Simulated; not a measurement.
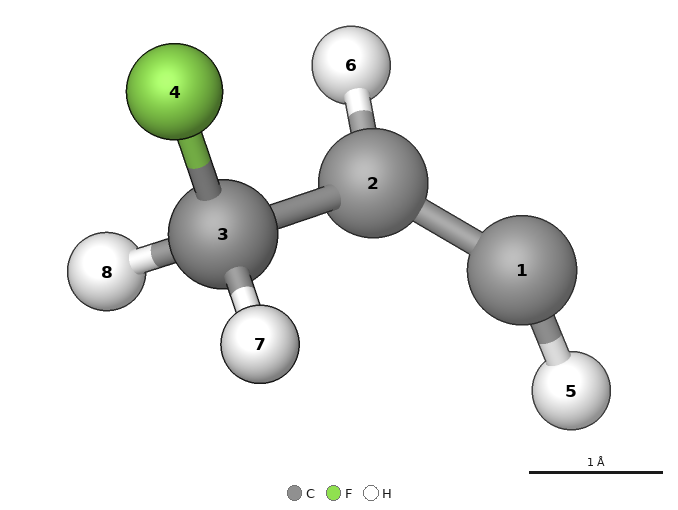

(Drawn from a calculation with the program.)

Numbered structure. The species is neutral and a spin doublet. Geometry: moved along internal coordinates away from the minimum.

What are the angles C2–C1–H5, C1–C2–C3, C1–C2–H6, C3–C2–H6, C2–C3–F4, C2–C3–H7, C2–C3–H8, F4–C3–H7, F4–C3–H8, H7–C3–H8?

```csv
angle,degrees
C2–C1–H5,138.5
C1–C2–C3,124.3
C1–C2–H6,120.2
C3–C2–H6,115.6
C2–C3–F4,110.0
C2–C3–H7,111.1
C2–C3–H8,110.6
F4–C3–H7,108.5
F4–C3–H8,107.2
H7–C3–H8,109.4
```

The run behind this (8 atoms in its input) needed 0.95 s of wall time on 4 threads (processor not recorded). The program was a development build.
